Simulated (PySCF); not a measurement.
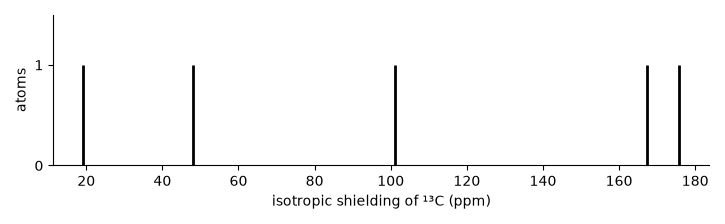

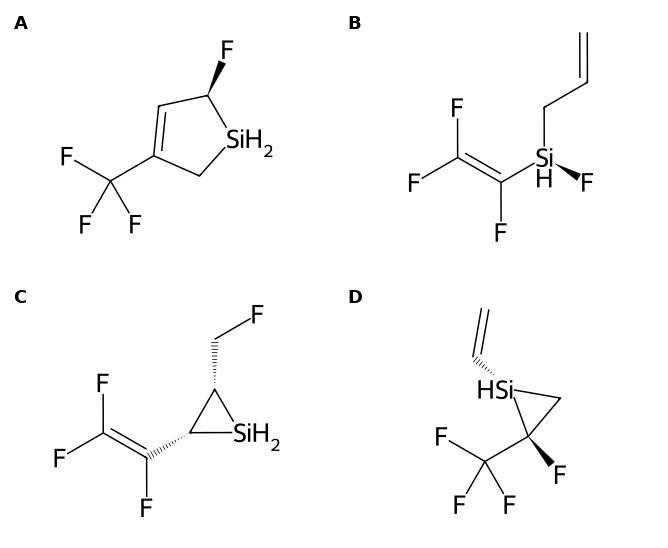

The sticks are computed shieldings of one of the molecules, for one fixed geometry (GFN2-xTB) with near-equal lines merged to their mean. Low shielding means a high chemical shift. Method: GIAO PBE0/pcSseg-1 NMR shielding, non-relativistic, gas phase (PySCF 2.14.0).

Question: Which molecule gives this pattern?

Answer: C, `FC[C@@H]1[SiH2][C@@H]1C(F)=C(F)F`. Its 5 C atoms give lines at 19.1, 48.0, 101.0, 167.3, 175.9 ppm.

The geometry is semi-empirical. Around Si such bond lengths and angles can be off by a tenth of an ångström or more and by several degrees, and values that hang on the shape move with them.

Run times: 4 timed runs behind this (PBE0/pcSseg-1 NMR shielding; inputs of 16 atoms) took 67 to 84 s of wall time each, on one thread of Arm Neoverse N1. The hosts were shared with other jobs.
